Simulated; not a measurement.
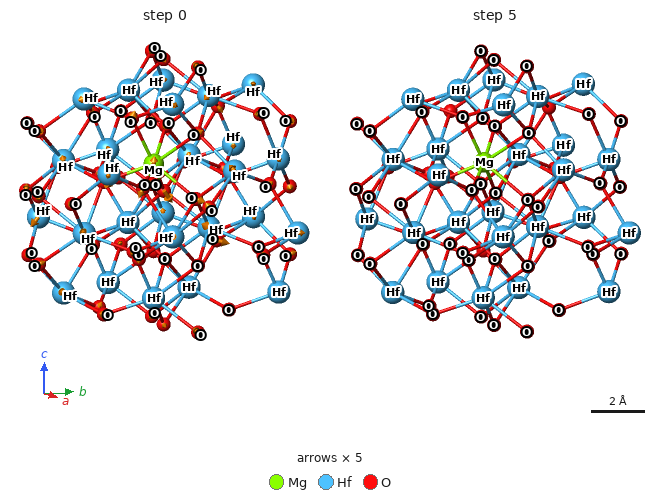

The structure of a defect cell of composition Mg$_{2}$Hf$_{30}$O$_{64}$ before (left) and after (right) a relaxation, at one scale. The orange arrows give the displacements, 5 times their true length.

The picture is a ball-and-stick view of the atoms within 5.8 Å of the atom that moves most (axes of the cell of the calculation), seen slightly off an axis.

All numbers below come from DFT, PBEsol, PAW, plane waves. Set-up: plane-wave cutoff 420 eV; k-point mesh 1 × 1 × 1; mesh shifted by (0.25, 0.25, 0.25); collinear spin; atoms relaxed in a fixed cell; force threshold 0.03 eV/Å; at most 80 steps.

> Describe what moved and what it gained.

The energy falls by 1.624 eV per cell of the calculation in 5 geometry steps. The largest force component goes from 1.6 to 0.02 eV/Å. An O atom moves most: 0.14 Å along [−1 2 −2]. By element the largest moves are O 0.14 Å, Hf 0.10 Å, Mg 0.09 Å. The cell stays as it was. Among the contacts that change: Mg–O 2.244 → 2.421 Å, Hf–O 2.257 → 2.137 Å, Hf–Hf 3.546 → 3.427 Å, Mg–O 2.118 → 2.224 Å. Bond angles that change, for instance: Mg–O–Hf 108.1° → 102.4°, Hf–O–Hf 101.5° → 106.7°, Hf–O–Hf 105.8° → 110.9°. The run took 13 s on 1 × NVIDIA GB200 with 8 threads of Arm Neoverse-V2, peak memory 2.2 GiB.
